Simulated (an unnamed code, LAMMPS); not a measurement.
The Lowdin charge (valence less population) computed for glassy 77ZrO2-23SiO2 (mol %).

Computed with the unnamed code: Kohn-Sham DFT, PBE, PAW (set soft_2), plane waves. Run with cutoff 420 eV, 1×1×1 k-mesh, fixed occupations. One k-point samples the zone, so gaps and level spacings can miss the band edges. Only the Γ point is sampled in the main run, in a cell whose shortest periodic width is 11 Å.

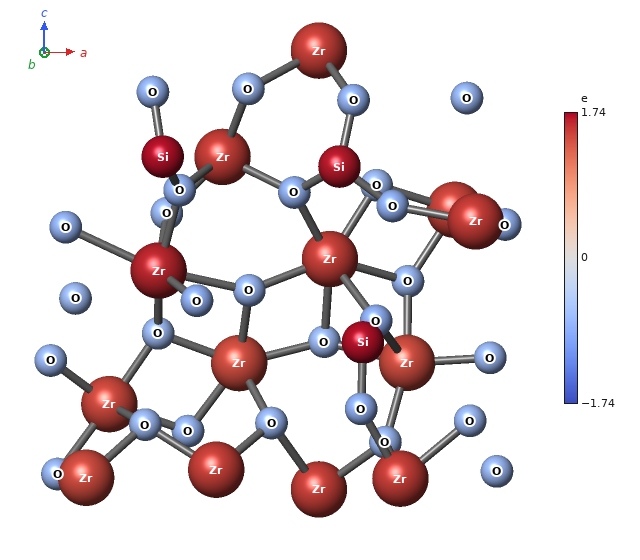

Atoms coloured by Lowdin charge (valence less population). Drawn is a slice 4 Å thick, seen along the normal of the ac plane. Bonds to atoms that aren't drawn are left out.

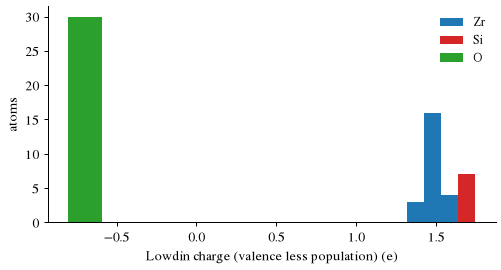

Lowdin charge (valence less population) as a stacked histogram.

**Question.** What are the main numbers here, and why do they look so?

Electrons move towards the most electronegative element, O, which turns negative. Of the Lowdin charge (valence less population) by atom, the largest in size is 1.74 e, on Si24; means by element: Zr 1.49, Si 1.70, O -0.70.

Measured cost of this study's runs, whether or not they are used above (Zr23Si7O60, 90 atoms), on shared hosts:

| program | run | level | k-mesh | cutoff | hardware | wall time |
| --- | --- | --- | --- | --- | --- | --- |
| unnamed code | SCF and DOS | PBE | 1×1×1 | 420 eV | 4 threads of Arm Neoverse V1 | 27 s |
| unnamed code | SCF and DOS | LDA | 1×1×1 | 420 eV | 4 threads of Arm Neoverse V1 | 25 s |
| unnamed code | SCF and DOS | PBE | 1×1×1 | 500 eV | 4 threads of Arm Neoverse V1 | 30 s |
| unnamed code | SCF and DOS | PBE | 1×1×1 | 930 eV | 4 threads of Arm Neoverse V1 | 88 s |
| unnamed code | SCF and DOS (altered settings) | PBE | 1×1×1 | 420 eV | 4 threads of Arm Neoverse V1 | 25 s |
| unnamed code | SCF and DOS | PBE | 2×2×2 | 420 eV | 4 threads of Arm Neoverse V1 | 4.1 min |
| unnamed code | SCF and DOS | r2SCAN | 1×1×1 | 500 eV | 4 threads of Arm Neoverse V1 | 53 s |
| unnamed code | SCF and DOS | r2SCAN+rVV10 | 1×1×1 | 500 eV | 4 threads of Arm Neoverse V1 | 2.3 min |
| unnamed code | SCF and DOS (altered settings) | PBE | 1×1×1 | 300 eV | 4 threads of Arm Neoverse V1 | 17 s |

[Hosts, paths, dates, database ids (printed as entryN), source tags and the programs' standing remarks are cut or masked in the printed files.]
